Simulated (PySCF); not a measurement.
# CH₇PSi₂ (triplet): what the fields show

```xyz
11

Si    0.9029    0.7223   -0.2819
C     2.5751   -0.1534   -0.4763
P    -0.9194   -0.4448   -0.8650
Si   -2.2138    0.0302    0.9284
H     2.7787   -0.3819   -1.5341
H     3.3784    0.4978   -0.0997
H     2.5886   -1.0896    0.1038
H    -1.5420    0.4756   -1.7641
H    -3.6081   -0.4367    0.6510
H    -1.6541   -0.7330    2.0821
H    -2.2536    1.4849    1.2664
```

Geometry: PBE0-D3(BJ)/def2-SVP.

The calculation used PySCF, UKS B3LYP, IGLO-III on C P Si, pcH-1 on H, non-relativistic, mean-field spin-orbit, GIAO.

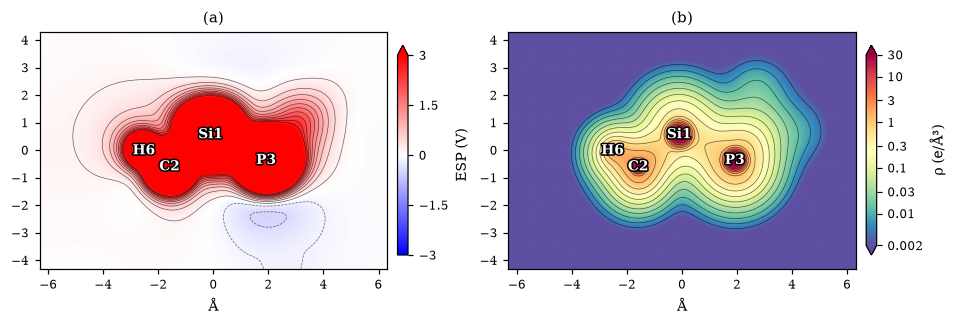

Figure 1. (a) molecular electrostatic potential; (b) electron density on the plane of atoms C2, Si1 and P3.

**What does the map show?**

- The plane passes through Si, C, P and H nuclei.
- C–Si (1.90 Å): ρ at the midpoint is about 0.88 e/Å³.
- Si–P (2.24 Å): the density is about 0.67 e/Å³ at the midpoint.
- C–H (1.10 Å): the density is about 1.9 e/Å³ at the midpoint.
- In this plane, outside the dense part of the molecule, the potential is most negative (−0.5 V) near P3.

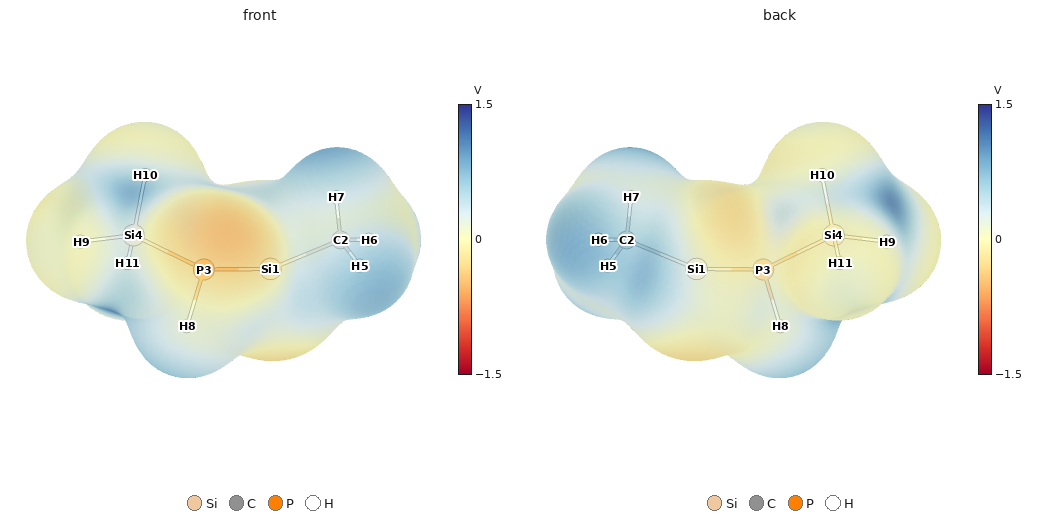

Figure 2. The electrostatic potential painted on the density surface at 0.002 e/bohr³, seen from the front and from behind; the colour scale runs from red (negative) to blue (positive).

**Which sites attract a positive test charge, and which a negative one?**

A positive charge is drawn to the negative regions and a negative charge to the positive ones. The most negative region (about −0.5 V) lies over P3, the most positive (about +1.0 V) over Si4.

The PySCF run behind this (11 atoms in its input) took 82 s of wall time on one thread of Arm Neoverse V2, with a peak memory of 0.84 GiB. The host was shared, so the time is rough.
